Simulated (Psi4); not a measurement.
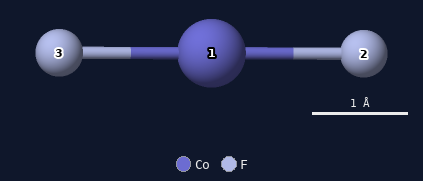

The structure as given in the input (ball-and-stick view, seen on its broad side; atoms are numbered from 1 in the order of the input). Sticks mark near contacts. Bond lengths as drawn: Co–F 1.62 Å.

**Molecular dynamics, with input and output: CoF₂ (part 1 of 2)**

CoF₂, multiplicity 4, SMILES [F][Co][F], computed with MP2/def2-SVP, UHF (Psi4 1.11).

The geometry comes from this level: GFN2-xTB.

### The input (run.py)
```python
import numpy as np
from ase.calculators.psi4 import Psi4
from ase.io import read
from ase import units
from ase.md.velocitydistribution import MaxwellBoltzmannDistribution, Stationary
from ase.md.verlet import VelocityVerlet

a = read('cof2.xyz')
calc = Psi4(atoms=a, method='mp2', basis='def2-SVP', memory='1600MB', num_threads=1, charge=0, multiplicity=4, label='psi4-calc', reference='uhf')
calc.psi4.set_options({'num_frozen_docc': 7})
a.calc = calc

MaxwellBoltzmannDistribution(a, temperature_K=100.0, rng=np.random.default_rng(669))
Stationary(a)
dyn = VelocityVerlet(a, 1.0 * units.fs)
def show():
    ep, ek = a.get_potential_energy(), a.get_kinetic_energy()
    print(f'step {dyn.nsteps:3d}  Epot {ep:14.6f}  Ekin {ek:9.6f}  Etot {ep + ek:14.6f} eV  T {a.get_temperature():7.1f} K')
dyn.attach(show)
dyn.run(25)
```

### File cof2.xyz
```
3
CoF2
Co     0.000020     0.000010     0.000070
F     -0.015840    -0.019580     1.616250
F      0.015830     0.019570    -1.616320
```

Hardware: 1 thread of AMD EPYC (Zen 5), 128 GiB of memory available, shared host.

Launch command:
```bash
python run.py
```

### Output
```
gradient() will perform analytic gradient computation.
    For method 'MP2', SCF Algorithm Type (re)set to DISK_DF.

   => Loading Basis Set <=

    Name: DEF2-SVP
    Role: ORBITAL
    Keyword: BASIS

         ---------------------------------------------------------
                                   SCF
                              UHF Reference
                        1 Threads,   1525 MiB Core
         ---------------------------------------------------------

  ==> Geometry <==

    Molecular point group: c1
    Full point group: C1

    Geometry (in Angstrom), charge = 0, multiplicity = 4:

       Center              X                  Y                   Z               Mass
    ------------   -----------------  -----------------  -----------------  -----------------
         CO          -0.048154727130    -0.001423839434    -0.002504614057    58.933194290000
         F            0.054128703489     0.000987799780     1.890513270570    18.998403162730
         F            0.095247634387     0.003428961212    -1.882743938296    18.998403162730

  Running in c1 symmetry.

  Rotational constants: A =     48.26463  B =      0.12463  C =      0.12431 [cm^-1]
  Rotational constants: A = 1446937.31581  B =   3736.31623  C =   3726.69307 [MHz]
  Nuclear repulsion =  147.380700715951178

  Charge       = 0
  Multiplicity = 4
  Electrons    = 45
  Nalpha       = 24
  Nbeta        = 21

  ==> Algorithm <==

  SCF Algorithm Type is DISK_DF.
  DIIS enabled.
  MOM disabled.
  Fractional occupation disabled.
  Guess Type is SAD.
  Energy threshold   = 1.00e-10
  Density threshold  = 1.00e-10
  Integral threshold = 1.00e-12

  ==> Primary Basis <==

  Basis Set: DEF2-SVP
    Blend: DEF2-SVP
    Number of shells: 23
    Number of basis functions: 59
    Number of Cartesian functions: 66
    Spherical Harmonics?: true
    Max angular momentum: 3

   => Loading Basis Set <=

    Name: (DEF2-SVP AUX)
    Role: JKFIT
    Keyword: DF_BASIS_SCF

  ==> Integral Setup <==

  ==> DiskDFJK: Density-Fitted J/K Matrices <==

    J tasked:                  Yes
    K tasked:                  Yes
    wK tasked:                  No
    Integrals threads:           1
    Memory [MiB]:             1144
    Algorithm:                Core
    Integral Cache:           SAVE
    Schwarz Cutoff:          1E-12
    Fitting Condition:       1E-10

   => Auxiliary Basis Set <=

  Basis Set: (DEF2-SVP AUX)
    Blend: DEF2-UNIVERSAL-JKFIT
    Number of shells: 108
    Number of basis functions: 418
    Number of Cartesian functions: 563
    Spherical Harmonics?: true
    Max angular momentum: 6

  Minimum eigenvalue in the overlap matrix is 6.4122239638E-02.
  Reciprocal condition number of the overlap matrix is 2.3590136357E-02.
    Using symmetric orthogonalization.

  ==> Pre-Iterations <==

  SCF Guess: Superposition of Atomic Densities via on-the-fly atomic UHF (no occupation information).

   -------------------------
    Irrep   Nso     Nmo
   -------------------------
     A         59      59
   -------------------------
    Total      59      59
   -------------------------

  ==> Iterations <==

                           Total Energy        Delta E     RMS |[F,P]|

   @DF-UHF iter SAD: -1576.67087383080138   -1.57667e+03   0.00000e+00
   @DF-UHF iter   1: -1575.07246685510245    1.59841e+00   5.18428e-02 ADIIS/DIIS
   @DF-UHF iter   2: -1563.11381342663822    1.19587e+01   6.65710e-02 ADIIS/DIIS
   @DF-UHF iter   3: -1579.66311236443994   -1.65493e+01   9.65712e-03 ADIIS/DIIS
   @DF-UHF iter   4: -1579.79516783635131   -1.32055e-01   9.40017e-03 ADIIS/DIIS
   @DF-UHF iter   5: -1579.89135365908942   -9.61858e-02   5.88170e-03 ADIIS/DIIS
   @DF-UHF iter   6: -1579.96040880503006   -6.90551e-02   1.04500e-03 ADIIS/DIIS
   @DF-UHF iter   7: -1579.96243740061800   -2.02860e-03   5.53262e-04 ADIIS/DIIS
   @DF-UHF iter   8: -1579.96359606913188   -1.15867e-03   2.30326e-04 ADIIS/DIIS
   @DF-UHF iter   9: -1579.96375344960825   -1.57380e-04   9.33037e-05 DIIS
[... 43 lines of further cycles ...]
   @DF-UHF iter  53: -1579.96361870155806   -2.04636e-12   2.93009e-10 DIIS
   @DF-UHF iter  54: -1579.96361870155579    2.27374e-12   2.70563e-10 DIIS
   @DF-UHF iter  55: -1579.96361870155738   -1.59162e-12   2.59704e-10 DIIS
   @DF-UHF iter  56: -1579.96361870155715    2.27374e-13   2.50331e-10 DIIS
   @DF-UHF iter  57: -1579.96361870155624    9.09495e-13   2.33680e-10 DIIS
   @DF-UHF iter  58: -1579.96361870155556    6.82121e-13   2.08741e-10 DIIS
   @DF-UHF iter  59: -1579.96361870155602   -4.54747e-13   2.10515e-10 DIIS
   @DF-UHF iter  60: -1579.96361870155761   -1.59162e-12   2.06893e-10 DIIS
   @DF-UHF iter  61: -1579.96361870155852   -9.09495e-13   1.58883e-10 DIIS
   @DF-UHF iter  62: -1579.96361870155670    1.81899e-12   9.89919e-11 DIIS
  Energy and wave function converged.

  ==> Post-Iterations <==

   @Spin Contamination Metric:   7.904655847E-03
   @S^2 Expected:                3.750000000E+00
   @S^2 Observed:                3.757904656E+00
   @S   Expected:                1.500000000E+00
   @S   Observed:                1.500000000E+00

    Orbital Energies [Eh]
    ---------------------

    Alpha Occupied:

       1A   -283.111575     2A    -34.970929     3A    -30.281040
       4A    -30.209628     5A    -30.209489     6A    -26.192816
       7A    -26.190773     8A     -4.719203     9A     -3.336635
      10A     -3.185028    11A     -3.184755    12A     -1.439180
      13A     -1.431441    14A     -0.836205    15A     -0.824757
      16A     -0.824693    17A     -0.710723    18A     -0.710723
      19A     -0.564807    20A     -0.563836    21A     -0.562027
      22A     -0.557922    23A     -0.548754    24A     -0.548623

    Alpha Virtual:

      25A      0.025043    26A      0.169725    27A      0.170328
      28A      0.212911    29A      0.397680    30A      1.165217
      31A      1.169550    32A      1.230365    33A      1.230367
      34A      1.401610    35A      1.508771    36A      1.568426
      37A      1.569011    38A      1.602067    39A      1.654167
      40A      1.655187    41A      2.016084    42A      2.095030
      43A      3.522765    44A      3.537514    45A      3.537625
      46A      3.543278    47A      3.543278    48A      3.546557
      49A      3.546558    50A      3.600631    51A      3.602720
      52A      3.958498    53A      5.046189    54A      5.050066
      55A      5.067585    56A      5.067586    57A      5.125052
      58A      5.141222    59A      5.141222

    Beta Occupied:

       1A   -283.109757     2A    -34.866985     3A    -30.132319
       4A    -30.132288     5A    -30.131291     6A    -26.191041
       7A    -26.189128     8A     -4.439468     9A     -2.940875
      10A     -2.940763    11A     -2.820203    12A     -1.433575
      13A     -1.426926    14A     -0.601103    15A     -0.579721
      16A     -0.579720    17A     -0.562888    18A     -0.555578
      19A     -0.555436    20A     -0.552432    21A     -0.552424

    Beta Virtual:

      22A      0.004152    23A      0.165808    24A      0.191470
      25A      0.191831    26A      0.203845    27A      0.204258
      28A      0.303720    29A      0.422633    30A      1.277737
      31A      1.277738    32A      1.322400    33A      1.324984
      34A      1.469107    35A      1.510867    36A      1.574347
      37A      1.574593    38A      1.657059    39A      1.702363
      40A      1.703430    41A      2.023829    42A      2.137518
      43A      3.524528    44A      3.538120    45A      3.538247
      46A      3.546953    47A      3.546954    48A      3.550146
      49A      3.550147    50A      3.603726    51A      3.605968
      52A      3.972733    53A      5.207394    54A      5.207394
      55A      5.276181    56A      5.276183    57A      5.296802
      58A      5.300050    59A      5.376049

    Final Occupation by Irrep:
              A
    DOCC [    21 ]
    SOCC [     3 ]
    NA   [    24 ]
    NB   [    21 ]

  @DF-UHF Final Energy: -1579.96361870155670

   => Energetics <=

    Nuclear Repulsion Energy =            147.3807007159511784
    One-Electron Energy =               -2487.6791571565527192
    Two-Electron Energy =                 760.3348377390449286
    Total Energy =                      -1579.9636187015566975

  UHF NO Occupations:
  HONO-2 :   22  A 1.0000000
  HONO-1 :   23  A 1.0000000
  HONO-0 :   24  A 1.0000000
  LUNO+0 :   25  A 0.0021085
  LUNO+1 :   26  A 0.0005599
  LUNO+2 :   27  A 0.0005599
  LUNO+3 :   28  A 0.0002516

Computation Completed

Properties will be evaluated at   0.000000,   0.000000,   0.000000 [a0]

Properties computed using the SCF density matrix

 Multipole Moments:

 ------------------------------------------------------------------------------------
     Multipole            Electronic (a.u.)      Nuclear  (a.u.)        Total (a.u.)
 ------------------------------------------------------------------------------------

 L = 1.  Multiply by 2.5417464519 to convert [e a0] to [Debye]
 Dipole X            :         -0.4088875            0.0835437           -0.3253438
 Dipole Y            :         -0.0120884            0.0024702           -0.0096182
 Dipole Z            :         -0.0261198            0.0043453           -0.0217745
 Magnitude           :                                                    0.3262134

 ------------------------------------------------------------------------------------

	total time  =          1 seconds =       0.02 minutes
  Constructing Basis Sets for DFOCC...

   => Loading Basis Set <=

    Name: (DEF2-SVP AUX)
    Role: JKFIT
    Keyword: DF_BASIS_SCF

   => Loading Basis Set <=

    Name: (DEF2-SVP AUX)
    Role: RIFIT
    Keyword: DF_BASIS_CC

  Module DFOCC Options:
  ----------------------------------------------------------------------------
  ACTIVE                        => (empty)
  BASIS_RELATIVISTIC            => (empty)
  BENCH                         => (empty)
  CC_DIIS_MAX_VECS              => (empty)
  CC_DIIS_MIN_VECS              => (empty)
  CC_LAMBDA                     => (empty)
  CC_MAXITER                    => (empty)
  CC_TYPE                       => (empty)
  CHOLESKY                      => (empty)
  CHOLESKY_TOLERANCE            => (empty)
  CI_TYPE                       => (empty)
  COMPUT_S2                     => (empty)
  CUBEPROP_BASIS_FUNCTIONS      => (empty)
  CUBEPROP_FILEPATH             => (empty)
  CUBEPROP_ISOCONTOUR_THRESHOLD => (empty)
  CUBEPROP_ORBITALS             => (empty)
  CUBEPROP_TASKS                => (empty)
  CUBIC_BASIS_TOLERANCE         => (empty)
  CUBIC_BLOCK_MAX_POINTS        => (empty)
  CUBIC_GRID_OVERAGE            => (empty)
  CUBIC_GRID_SPACING            => (empty)
  CUTOFF                        => (empty)
  DDX                           => (empty)
  DEBUG                         => (empty)
  DERTYPE                       => FIRST           !
  DF_BASIS_CC                   => (empty)
  DIE_IF_NOT_CONVERGED          => (empty)
  DKH_ORDER                     => (empty)
  DOCC                          => (empty)
  DO_DIIS                       => (empty)
  DO_LEVEL_SHIFT                => (empty)
  DO_SCS                        => FALSE           !
  DO_SOS                        => FALSE           !
  E3_SCALE                      => (empty)
  EKT_IP                        => (empty)
  EXTERNAL_POTENTIAL_SYMMETRY   => (empty)
  E_CONVERGENCE                 => 1e-08           !
  FREEZE_CORE                   => (empty)
  FREEZE_CORE_POLICY            => (empty)
  FROZEN_DOCC                   => (empty)
  FROZEN_UOCC                   => (empty)
  HESS_TYPE                     => (empty)
  INTEGRAL_CUTOFF               => (empty)
  INTEGRAL_PACKAGE              => (empty)
  LEVEL_SHIFT                   => (empty)
  LINEQ_SOLVER                  => (empty)
  LITERAL_CFOUR                 => (empty)
  LS_THC_BASIS_TOLERANCE        => (empty)
  LS_THC_DF                     => (empty)
  LS_THC_PRUNING_SCHEME         => (empty)
  LS_THC_RADIAL_POINTS          => (empty)
  LS_THC_SPHERICAL_POINTS       => (empty)
  LS_THC_S_EPSILON              => (empty)
  LS_THC_WEIGHTS_TOLERANCE      => (empty)
  MAT_NUM_COLUMN_PRINT          => (empty)
  MAX_MOGRAD_CONVERGENCE        => (empty)
  MAX_RADIAL_MOMENT             => (empty)
  MBIS_D_CONVERGENCE            => (empty)
  MBIS_MAXITER                  => (empty)
  MBIS_PRUNING_SCHEME           => (empty)
  MBIS_RADIAL_POINTS            => (empty)
  MBIS_SPHERICAL_POINTS         => (empty)
  MOLDEN_WITH_VIRTUAL           => (empty)
  MOLDEN_WRITE                  => (empty)
  MO_DIIS_NUM_VECS              => (empty)
  MO_MAXITER                    => (empty)
  MO_STEP_MAX                   => (empty)
  MP2_AMP_TYPE                  => (empty)
  MP2_OS_SCALE                  => (empty)
  MP2_SOS_SCALE                 => (empty)
  MP2_SOS_SCALE2                => (empty)
  MP2_SS_SCALE                  => (empty)
  MP2_TYPE                      => (empty)
  MP_TYPE                       => (empty)
  NAT_ORBS                      => FALSE           !
  NUM_FROZEN_DOCC               => 7               !
  NUM_FROZEN_UOCC               => (empty)
  NUM_GPUS                      => (empty)
  OCC_ORBS_PRINT                => (empty)
  OEPROP                        => (empty)
  OO_SCALE                      => (empty)
  OPT_METHOD                    => (empty)
  ORBITAL_OPTIMIZER_PACKAGE     => (empty)
  ORB_OPT                       => FALSE           !
  ORB_RESP_SOLVER               => (empty)
  ORTH_TYPE                     => (empty)
  PARENT_SYMMETRY               => (empty)
  PCG_BETA_TYPE                 => (empty)
  PCG_CONVERGENCE               => (empty)
  PCG_MAXITER                   => (empty)
  PCM                           => (empty)
  PE                            => (empty)
  PPL_TYPE                      => (empty)
  PRINT                         => (empty)
  PRINT_NOONS                   => (empty)
  PROPERTIES                    => (empty)
  PROPERTIES_ORIGIN             => (empty)
  PUREAM                        => (empty)
  QCHF                          => (empty)
  QC_MODULE                     => (empty)
  RAS1                          => (empty)
  RAS2                          => (empty)
  RAS3                          => (empty)
  RAS4                          => (empty)
```

The Psi4 run behind this (3 atoms in its input) took 90 s of wall time on one thread of AMD EPYC 9R45 (Zen 5). The machine was shared with other jobs, which can slow a run.
